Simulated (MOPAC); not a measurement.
## CH$_{4}$FSi: frequency calculation (part 1 of 2)

CH$_{4}$FSi, multiplicity 2, computed with MNDOD, unrestricted (MOPAC 23.2.5).

The geometry was optimised with MNDOD.

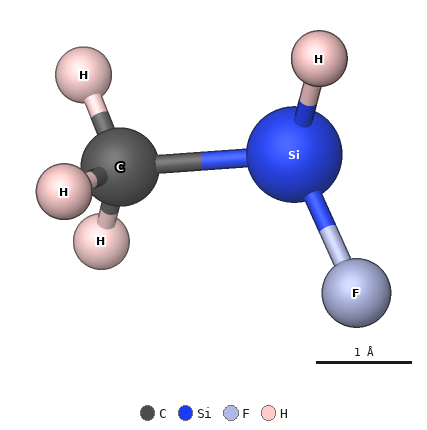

**Figure 1.** The structure (ball-and-stick view, seen at a tilt). Bond lengths as drawn: C–H 1.12 Å, C–Si 1.88 Å, F–Si 1.68 Å and H–Si 1.42 Å.

**Key numbers**

| quantity | value |
| --- | --- |
| outcome | converged |
| heat of formation | −78.53 kcal/mol |
| basis functions | 21 |
| zero-point energy | 0.049560 hartree |
| wavenumbers, lowest and highest | 119 and 3297 cm⁻¹ |
| hardware | 1 thread of Arm Neoverse N1, 98 GiB of memory available, shared host |
| peak memory | 0.085 GiB |

**Remarks**

MOPAC's energies along a path are heats of formation.

**Input (input.mop)**
```
MNDOD THERMO DOUBLET FORCE UHF AUX(PRECISION=9) THREADS=1
MNDOD frequencies

C -0.653313 1 0.428086 1 -0.317611 1
Si 0.915761 1 -0.570427 1 -0.070149 1
F 0.680039 1 -1.901501 1 0.931342 1
H -1.469523 1 -0.202531 1 -0.742342 1
H -0.467880 1 1.271103 1 -1.024369 1
H -1.019194 1 0.861376 1 0.643859 1
H 1.967052 1 0.228626 1 0.449743 1
```

Launch command:
```bash
mopac input.mop
```

**What the program printed**
```
MOPAC v23.2.5
MNDOD CALCULATION RESULTS

 *  MNDOD      - The MNDOD Hamiltonian to be used
 *  DOUBLET    - SPIN STATE DEFINED AS A DOUBLET
 *  UHF        - UNRESTRICTED HARTREE-FOCK CALCULATION
 *  FORCE      - FORCE CALCULATION SPECIFIED
 *  THREADS=1  - MULTI-THREADING NOT USED
 *  AUX        - OUTPUT AUXILIARY INFORMATION
 *  THERMO     - THERMODYNAMIC QUANTITIES TO BE CALCULATED
MNDOD THERMO DOUBLET FORCE UHF AUX(PRECISION=9) THREADS=1
 MNDOD frequencies

   ATOM   CHEMICAL          X               Y               Z
  NUMBER   SYMBOL      (ANGSTROMS)     (ANGSTROMS)     (ANGSTROMS)

     1       C         -0.65331300  *   0.42808600  *  -0.31761100  *
     2      Si          0.91576100  *  -0.57042700  *  -0.07014900  *
     3       F          0.68003900  *  -1.90150100  *   0.93134200  *
     4       H         -1.46952300  *  -0.20253100  *  -0.74234200  *
     5       H         -0.46788000  *   1.27110300  *  -1.02436900  *
     6       H         -1.01919400  *   0.86137600  *   0.64385900  *
     7       H          1.96705200  *   0.22862600  *   0.44974300  *

          CARTESIAN COORDINATES

    NO.       ATOM           X           Y           Z

     1         C         -0.6533      0.4281     -0.3176
     2        Si          0.9158     -0.5704     -0.0701
     3         F          0.6800     -1.9015      0.9313
     4         H         -1.4695     -0.2025     -0.7423
     5         H         -0.4679      1.2711     -1.0244
     6         H         -1.0192      0.8614      0.6439
     7         H          1.9671      0.2286      0.4497

           Empirical Formula: C H4 Si F  =     7 atoms

      MOLECULAR POINT GROUP   :   C1

 DOUBLET STATE CALCULATION

          UHF CALCULATION, NO. OF ALPHA ELECTRONS =   10
                           NO. OF BETA  ELECTRONS =    9

          HEAT OF FORMATION =     -78.528445 KCALS/MOLE

          CARTESIAN COORDINATE DERIVATIVES

   NUMBER  ATOM         X            Y            Z

     1       C      0.000293    -0.000605     0.005858
     2      Si     -0.008785     0.018850    -0.000640
     3       F      0.009449    -0.006242     0.019820
     4       H      0.004263    -0.000954    -0.021952
     5       H      0.004870    -0.007712     0.022283
     6       H     -0.019321     0.006695    -0.008315
     7       H      0.009231    -0.010031    -0.017053

 DIPOLE           X         Y         Z       TOTAL
 POINT-CHG.    -0.378    -1.185     1.309     1.806
 HYBRID        -0.635     0.292    -0.718     1.002
 SUM           -1.013    -0.893     0.591     1.474

          GRADIENT NORM =   0.05508

          MOLECULAR WEIGHT =   63.13

          ROTATIONAL CONSTANTS IN CM(-1)

          A =    0.77611242   B =    0.20954191   C =    0.17417793

           PRINCIPAL MOMENTS OF INERTIA IN UNITS OF 10**(-40)*GRAM-CM**2

          A =       36.0695   B =      133.5962   C =      160.7207

          ORIENTATION OF MOLECULE IN FORCE CALCULATION

    NO.       ATOM         X         Y         Z

     1          C      -1.6122   -0.4560    0.0175
     2         Si       0.2641   -0.4560    0.0175
     3          F       0.9074    1.0985    0.0175
     4          H      -2.0152    0.1009    0.8960
     5          H      -1.9990   -1.5013    0.0670
     6          H      -2.0219    0.0175   -0.9065
     7          H       0.7866   -1.1810   -1.0849

    FIRST DERIVATIVES WILL BE USED IN THE CALCULATION OF SECOND DERIVATIVES

          ESTIMATED TIME TO COMPLETE CALCULATION =        0.33 SECONDS

    FOR POINT-GROUP C1   THERE ARE   1 UNIQUE SYMMETRY FUNCTIONS.

 STEP:   1 TIME =     0.01 SECS, INTEGRAL =      0.01 TIME LEFT: 172799.98
 STEP:   2 TIME =     0.01 SECS, INTEGRAL =      0.02 TIME LEFT: 172799.98
 STEP:   3 TIME =     0.01 SECS, INTEGRAL =      0.02 TIME LEFT: 172799.97
 STEP:   4 TIME =     0.01 SECS, INTEGRAL =      0.03 TIME LEFT: 172799.96
 STEP:   5 TIME =     0.01 SECS, INTEGRAL =      0.04 TIME LEFT: 172799.95
 STEP:   6 TIME =     0.01 SECS, INTEGRAL =      0.05 TIME LEFT: 172799.95
 STEP:   7 TIME =     0.01 SECS, INTEGRAL =      0.05 TIME LEFT: 172799.94
 STEP:   8 TIME =     0.01 SECS, INTEGRAL =      0.06 TIME LEFT: 172799.93
 STEP:   9 TIME =     0.01 SECS, INTEGRAL =      0.07 TIME LEFT: 172799.92
 STEP:  10 TIME =     0.00 SECS, INTEGRAL =      0.07 TIME LEFT: 172799.92
 STEP:  11 TIME =     0.01 SECS, INTEGRAL =      0.08 TIME LEFT: 172799.91
 STEP:  12 TIME =     0.01 SECS, INTEGRAL =      0.09 TIME LEFT: 172799.91
 STEP:  13 TIME =     0.01 SECS, INTEGRAL =      0.09 TIME LEFT: 172799.90
 STEP:  14 TIME =     0.01 SECS, INTEGRAL =      0.10 TIME LEFT: 172799.89
 STEP:  15 TIME =     0.01 SECS, INTEGRAL =      0.11 TIME LEFT: 172799.88
 STEP:  16 TIME =     0.00 SECS, INTEGRAL =      0.11 TIME LEFT: 172799.88
 STEP:  17 TIME =     0.01 SECS, INTEGRAL =      0.12 TIME LEFT: 172799.88
 STEP:  18 TIME =     0.01 SECS, INTEGRAL =      0.12 TIME LEFT: 172799.87
 STEP:  19 TIME =     0.01 SECS, INTEGRAL =      0.13 TIME LEFT: 172799.86
 STEP:  20 TIME =     0.01 SECS, INTEGRAL =      0.14 TIME LEFT: 172799.85
 STEP:  21 TIME =     0.01 SECS, INTEGRAL =      0.15 TIME LEFT: 172799.84

(To convert to Hartree/Bohr^2, multiply by (10^(-21) x N x a0^2)/(4.184 x 627.51) =  0.0642)

           FORCE MATRIX IN MILLIDYNES/ANGSTROM

                  C  1      Si  2       F  3       H  4       H  5       H  6
 ------------------------------------------------------------------------------
     C    1  13.244404
    Si    2   2.801855   9.666368
     F    3   0.352723   6.296540   6.676495
     H    4   5.181667   0.460295   0.010187   5.974541
     H    5   5.183385   0.455008   0.055657   0.583823   5.972449
     H    6   5.149871   0.515750   0.025391   0.584099   0.584083   5.938627
     H    7   0.284560   3.088288   0.350283   0.058203   0.013820   0.035949

                  H  7
 ------------------
     H    7   3.229232

          HEAT OF FORMATION =     -78.528445 KCALS/MOLE

          ZERO POINT ENERGY      31.099 KCAL/MOL

           NORMAL COORDINATE ANALYSIS (Total motion = 1 Angstrom)

   Root No.       1         2         3         4         5         6         7         8

                 1 A       2 A       3 A       4 A       5 A       6 A       7 A       8 A

                 118.5     257.8     634.8     770.8     815.8     861.2     909.1    1007.7

   x  C    1   -0.0004   -0.0519   -0.0081    0.1229    0.0749   -0.0211    0.0036    0.0453
   y  C    1   -0.0014   -0.1020    0.0011    0.0291   -0.0188    0.0540   -0.0180    0.0350
   z  C    1    0.0082   -0.0031   -0.0090    0.0013   -0.0158   -0.0224   -0.0547    0.0116
   x Si    2   -0.0005   -0.0505   -0.0091   -0.0439   -0.0479    0.0167    0.0046   -0.0868
   y Si    2    0.0003    0.0643    0.0068    0.0206    0.0092   -0.0070   -0.0060   -0.1513
   z Si    2   -0.0221    0.0036   -0.0247   -0.0094    0.0177    0.0143    0.0186   -0.0017
   x  F    3    0.0020    0.1195    0.0031   -0.0207   -0.0012   -0.0113    0.0051    0.0856
   y  F    3   -0.0009   -0.0070    0.0001   -0.0275   -0.0279   -0.0204    0.0203    0.2075
   z  F    3    0.0282   -0.0027    0.0147    0.0107   -0.0160   -0.0080    0.0006   -0.0022
   x  H    4    0.0079   -0.1344    0.1668   -0.0006    0.2374   -0.0761    0.2848   -0.1009
   y  H    4    0.2410   -0.1710    0.0024   -0.0521    0.0458   -0.0764    0.0245   -0.0521
   z  H    4   -0.1419    0.0007    0.0800   -0.0049    0.0331    0.0308    0.0651   -0.0072
   x  H    5    0.0042    0.0978    0.0035    0.3170   -0.0570    0.2868   -0.0745    0.2344
   y  H    5    0.0107   -0.1611    0.0006   -0.0581    0.0354   -0.0723    0.0200   -0.0560
   z  H    5    0.3041   -0.0158    0.0771   -0.0141    0.0342    0.0322    0.0653   -0.0108
   x  H    6   -0.0134   -0.1151   -0.1955    0.0551    0.0461   -0.2743   -0.2088    0.0045
   y  H    6   -0.2621   -0.1537    0.0010   -0.0492    0.0385   -0.0804    0.0147   -0.0507
   z  H    6   -0.1196   -0.0000    0.0833   -0.0121    0.0239    0.0376    0.0688   -0.0146
   x  H    7   -0.0185   -0.0737    0.3165   -0.2243    0.2373    0.0623   -0.2694    0.1260
   y  H    7    0.0371    0.0430   -0.2080   -0.2414    0.3743    0.1637   -0.0592    0.0448
   z  H    7   -0.0548    0.0036    0.2798    0.0773   -0.0944   -0.0796   -0.0778   -0.0169

   Root No.       9        10        11        12        13        14        15

                 9 A      10 A      11 A      12 A      13 A      14 A      15 A

                1410.1    1423.5    1426.2    2358.4    3229.4    3235.9    3297.0

   x  C    1   -0.0722    0.0007   -0.0065   -0.0000   -0.0021    0.0005   -0.0244
   y  C    1    0.0015   -0.0365   -0.0246   -0.0002    0.0245   -0.0503   -0.0017
   z  C    1   -0.0038   -0.0238    0.0375   -0.0002   -0.0460   -0.0268    0.0029
   x Si    2    0.0007   -0.0001    0.0000    0.0126   -0.0001   -0.0000   -0.0011
   y Si    2   -0.0001   -0.0004   -0.0004   -0.0166    0.0003   -0.0007   -0.0000
   z Si    2    0.0002   -0.0002    0.0004   -0.0256   -0.0006   -0.0004    0.0000
   x  F    3   -0.0001    0.0001    0.0001   -0.0002   -0.0000    0.0001    0.0000
   y  F    3    0.0002    0.0001    0.0001   -0.0015   -0.0001    0.0001    0.0000
   z  F    3    0.0000    0.0000   -0.0001   -0.0006   -0.0000   -0.0000   -0.0000
   x  H    4    0.2781   -0.1385    0.0839    0.0033   -0.0830   -0.1757    0.1136
   y  H    4    0.0372    0.1091    0.3673   -0.0020    0.1217    0.2177   -0.1722
   z  H    4    0.1181   -0.1575   -0.1815   -0.0030    0.1558    0.3656   -0.2692
   x  H    5    0.2769    0.1210    0.1139    0.0020   -0.0839    0.1674    0.1087
   y  H    5   -0.1126   -0.0513   -0.0742   -0.0019   -0.2087    0.4215    0.3206
   z  H    5    0.0379    0.2559   -0.3575   -0.0002   -0.0093   -0.0323   -0.0141
   x  H    6    0.2896    0.0106   -0.1248    0.0026    0.1952    0.0030    0.0986
   y  H    6    0.0599    0.3852    0.0060    0.0008   -0.2130   -0.0245   -0.1273
   z  H    6   -0.1150    0.1903    0.0830   -0.0018    0.4163   -0.0052    0.2482
   x  H    7   -0.0015   -0.0011    0.0015   -0.3559   -0.0004   -0.0009    0.0001
   y  H    7   -0.0025    0.0006    0.0027    0.4965    0.0004    0.0009   -0.0002
   z  H    7   -0.0024   -0.0016   -0.0009    0.7330    0.0007    0.0015   -0.0004

           MASS-WEIGHTED COORDINATE ANALYSIS (NORMAL COORDINATES)

   Root No.       1         2         3         4         5         6         7         8

                 1 A       2 A       3 A       4 A       5 A       6 A       7 A       8 A

                 118.5     257.8     634.8     770.8     815.8     861.2     909.1    1007.7

   x  C    1   -0.0028   -0.2083   -0.0483    0.5944    0.3886   -0.1344    0.0232    0.1125
   y  C    1   -0.0092   -0.4093    0.0068    0.1408   -0.0976    0.3441   -0.1163    0.0869
   z  C    1    0.0524   -0.0126   -0.0539    0.0063   -0.0817   -0.1426   -0.3532    0.0288
   x Si    2   -0.0046   -0.3101   -0.0829   -0.3244   -0.3795    0.1626    0.0454   -0.3297
   y Si    2    0.0025    0.3944    0.0621    0.1521    0.0729   -0.0679   -0.0593   -0.5747
   z Si    2   -0.2177    0.0218   -0.2261   -0.0697    0.1401    0.1390    0.1840   -0.0065
   x  F    3    0.0163    0.6030    0.0231   -0.1257   -0.0079   -0.0903    0.0416    0.2676
   y  F    3   -0.0072   -0.0356    0.0004   -0.1675   -0.1819   -0.1633    0.1646    0.6485
   z  F    3    0.2283   -0.0134    0.1103    0.0649   -0.1043   -0.0645    0.0048   -0.0068
   x  H    4    0.0148   -0.1562    0.2887   -0.0009    0.3566   -0.1405    0.5325   -0.0726
   y  H    4    0.4487   -0.1987    0.0041   -0.0730    0.0687   -0.1410    0.0458   -0.0375
   z  H    4   -0.2642    0.0008    0.1385   -0.0068    0.0496    0.0568    0.1217   -0.0052
   x  H    5    0.0079    0.1136    0.0060    0.4441   -0.0857    0.5294   -0.1392    0.1687
   y  H    5    0.0199   -0.1872    0.0011   -0.0815    0.0532   -0.1335    0.0375   -0.0403
   z  H    5    0.5663   -0.0183    0.1334   -0.0198    0.0514    0.0594    0.1221   -0.0078
   x  H    6   -0.0250   -0.1338   -0.3385    0.0771    0.0692   -0.5064   -0.3903    0.0032
   y  H    6   -0.4880   -0.1786    0.0018   -0.0689    0.0578   -0.1485    0.0274   -0.0365
   z  H    6   -0.2228   -0.0000    0.1443   -0.0170    0.0359    0.0693    0.1287   -0.0105
   x  H    7   -0.0344   -0.0856    0.5479   -0.3143    0.3564    0.1149   -0.5037    0.0907
   y  H    7    0.0692    0.0499   -0.3601   -0.3382    0.5622    0.3022   -0.1107    0.0322
   z  H    7   -0.1020    0.0042    0.4844    0.1083   -0.1418   -0.1470   -0.1455   -0.0121

   Root No.       9        10        11        12        13        14        15

                 9 A      10 A      11 A      12 A      13 A      14 A      15 A

                1410.1    1423.5    1426.2    2358.4    3229.4    3235.9    3297.0

   x  C    1   -0.4233    0.0041   -0.0368   -0.0001   -0.0117    0.0023   -0.1476
   y  C    1    0.0087   -0.2143   -0.1400   -0.0006    0.1362   -0.2565   -0.0104
   z  C    1   -0.0223   -0.1395    0.2134   -0.0009   -0.2556   -0.1368    0.0174
   x Si    2    0.0061   -0.0007    0.0004    0.0688   -0.0006   -0.0002   -0.0104
   y Si    2   -0.0009   -0.0036   -0.0032   -0.0905    0.0026   -0.0052   -0.0003
   z Si    2    0.0019   -0.0014    0.0035   -0.1396   -0.0047   -0.0027    0.0004
   x  F    3   -0.0008    0.0007    0.0006   -0.0010   -0.0003    0.0006    0.0002
   y  F    3    0.0012    0.0010    0.0006   -0.0066   -0.0004    0.0007    0.0003
   z  F    3    0.0003    0.0002   -0.0005   -0.0025   -0.0000   -0.0000   -0.0000
   x  H    4    0.4725   -0.2354    0.1382    0.0034   -0.1337   -0.2596    0.1993
   y  H    4    0.0633    0.1856    0.6053   -0.0020    0.1960    0.3217   -0.3022
   z  H    4    0.2007   -0.2678   -0.2992   -0.0031    0.2508    0.5402   -0.4726
   x  H    5    0.4704    0.2058    0.1877    0.0020   -0.1351    0.2474    0.1908
   y  H    5   -0.1913   -0.0871   -0.1222   -0.0019   -0.3359    0.6228    0.5627
   z  H    5    0.0644    0.4350   -0.5892   -0.0002   -0.0149   -0.0478   -0.0247
   x  H    6    0.4920    0.0180   -0.2057    0.0027    0.3143    0.0044    0.1731
   y  H    6    0.1017    0.6549    0.0099    0.0008   -0.3428   -0.0362   -0.2234
   z  H    6   -0.1954    0.3235    0.1368   -0.0019    0.6702   -0.0076    0.4356
   x  H    7   -0.0026   -0.0019    0.0024   -0.3669   -0.0006   -0.0014    0.0003
   y  H    7   -0.0042    0.0009    0.0045    0.5118    0.0006    0.0013   -0.0004
   z  H    7   -0.0040   -0.0027   -0.0015    0.7556    0.0012    0.0022   -0.0006

          DESCRIPTION OF VIBRATIONS

 VIBRATION          1    1A          ATOM PAIR     ENERGY CONTRIBUTION    RADIAL
 FREQUENCY           118.53         C 1 -- H 5         +33.8% (499.8%)      0.0%
 TRANSITION DIPOLE   0.0364         C 1 -- H 6         +32.2% (487.4%)      0.4%
 TRAVEL (Ang.)       0.0000         C 1 -- H 4         +31.4% (481.4%)      0.2%
 REDUCED MASS        0.3778         C 1 -- Si2          +1.3% ( 97.0%)      0.0%
 EFFECTIVE MASS     19.2014
 FORCE CONSTANT      0.0031

 VIBRATION          2    2A          ATOM PAIR     ENERGY CONTRIBUTION    RADIAL
 FREQUENCY           257.76         C 1 -- Si2         +28.1% (210.5%)      1.6%
 TRANSITION DIPOLE   0.4904         C 1 -- H 4         +21.9% (185.8%)     19.9%
 TRAVEL (Ang.)       0.2320         C 1 -- H 6         +21.5% (184.4%)      6.1%
 REDUCED MASS        4.8606         C 1 -- H 5         +15.5% (156.6%)     66.9%
 EFFECTIVE MASS     48.0182
 FORCE CONSTANT      0.1902

 VIBRATION          3    3A          ATOM PAIR     ENERGY CONTRIBUTION    RADIAL
 FREQUENCY           634.75         Si2 -- H 7         +51.3% ( 92.3%)      1.0%
 TRANSITION DIPOLE   0.7953         C 1 -- H 6         +21.1% ( 59.2%)      2.9%
 TRAVEL (Ang.)       0.4261         C 1 -- H 4         +19.7% ( 57.3%)      0.5%
 REDUCED MASS        0.5851         C 1 -- H 5          +4.6% ( 27.6%)      0.1%
 EFFECTIVE MASS      2.1275
 FORCE CONSTANT      0.1389

 VIBRATION          4    4A          ATOM PAIR     ENERGY CONTRIBUTION    RADIAL
 FREQUENCY           770.81         C 1 -- Si2         +27.8% ( 90.0%)     99.3%
 TRANSITION DIPOLE   0.5644         C 1 -- H 4         +20.7% ( 77.7%)      2.4%
 TRAVEL (Ang.)       0.1947         C 1 -- H 5         +19.6% ( 75.4%)     92.5%
 REDUCED MASS        2.3084         C 1 -- H 6         +19.1% ( 74.5%)      4.6%
 EFFECTIVE MASS     11.2427
 FORCE CONSTANT      0.8080
```

The MOPAC run behind this (7 atoms in its input) took 0.18 s of wall time on one thread of Arm Neoverse N1. The machine was shared with other jobs.
